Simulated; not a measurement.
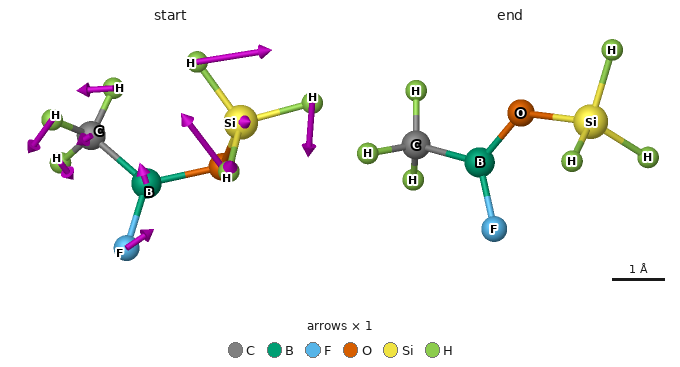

The structure of CH$_{6}$BFOSi (coarse preliminary run) before (left) and after (right) a relaxation, at one scale. The purple arrows give the displacements, at their true length.

A ball-and-stick model, seen at a tilt.

The start comes from a force field.

The calculation used RKS PBE-D4/def2-SVP. Settings: force threshold 0.03 eV/Å; at most 200 steps.

Describe what moved and what it gained.

Over 23 accepted moves (26 points after the start) the energy falls by 92.2 kJ/mol. The largest force component goes from 3.1 to 0.022 eV/Å. The line search rejected the trial steps at points 10, 15, 21 of the run, counted from 0. The forces were under the threshold at step 17 (counted from 0), but the run went on from there. The atom that moves furthest after the best rigid fit is an H atom (1.56 Å). By element the largest moves are H 1.56 Å, O 1.49 Å, F 0.68 Å, B 0.43 Å, C 0.41 Å, Si 0.34 Å. Near-neighbour distances that change, for instance: B–O 1.505 → 1.363 Å, B–F 1.429 → 1.355 Å, C–H 1.186 → 1.112 Å, H–Si 1.437 → 1.502 Å. Among the angles between lasting bonds that change: B–O–Si 105.3° → 129.4°, O–Si–H 111.6° → 105.9°, O–Si–H 106.5° → 110.6°. Among other motions, groups turn about O–Si by about 120°, B–O by about 90°.

Timing: a run of the calculation behind this (11 atoms in its input) took 33 s on 4 threads of Arm Neoverse V1. Command: `dft run in.yaml --threads 4 --pin off --events-out ev --progress --plain --max-ram 10444MiB`. The host was shared, and the program was a development build.
